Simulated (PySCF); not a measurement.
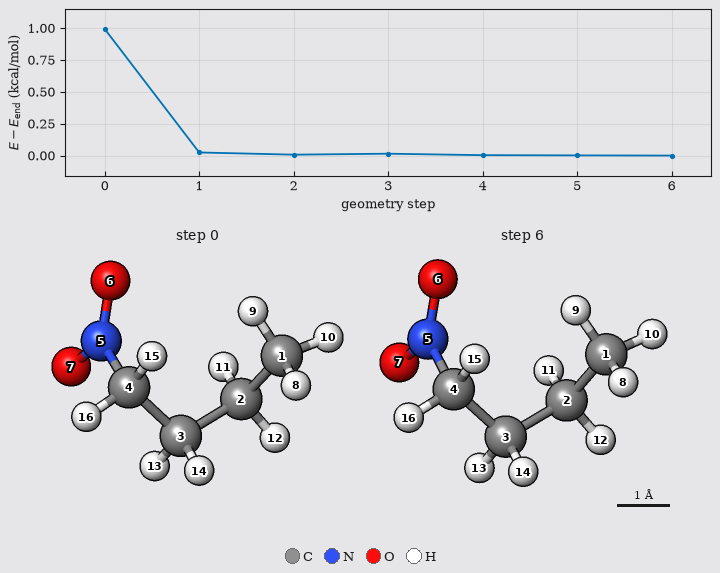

First and last geometry of a relaxation of C4H9NO2, with the history of the run. A ball-and-stick model, seen face on.

The start comes from GFN2-xTB.

Level of theory: PBE0-D3(BJ)/def2-SVP geometry optimisation, gas phase in PySCF 2.14.0, density-fitted response routines. 

Read the history and describe the run.

It converged. The largest move after the best rigid fit is that of O7, 0.10 Å. By element the largest moves are O 0.10 Å, H 0.09 Å, N 0.05 Å, C 0.04 Å. Some distances before and after: C4–N5 1.474 → 1.496 Å, C1–H10 1.087 → 1.100 Å, C3–C4 1.529 → 1.519 Å. The energy falls by 0.99 kcal/mol in 6 geometry steps. Cost: 51 s on 1 thread of Intel(R) Xeon(R) Platinum 8488C (shared host).
